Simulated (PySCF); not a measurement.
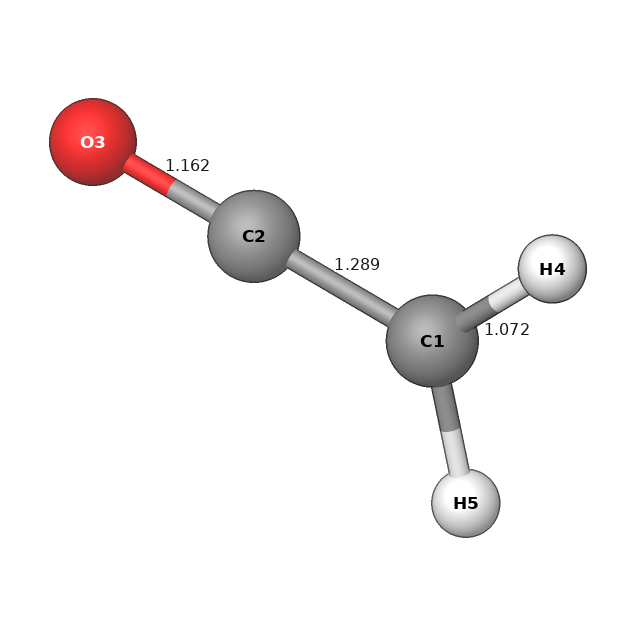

The numbers beside the sticks are distances in Å. Sticks don't show bond order. Computed geometry: GFN2-xTB optimisation. No frequency run is at hand to confirm it as a minimum.

### Assign a bond order to each marked bond.

C1–C2 double; C1–H4 single; C2–O3 double.

### Write the SMILES.

C=C=O

Run time: the TDDFT CAM-B3LYP/def2-SVPD run behind this (5 atoms in its input) needed 4 s of wall time on one thread (processor not recorded).
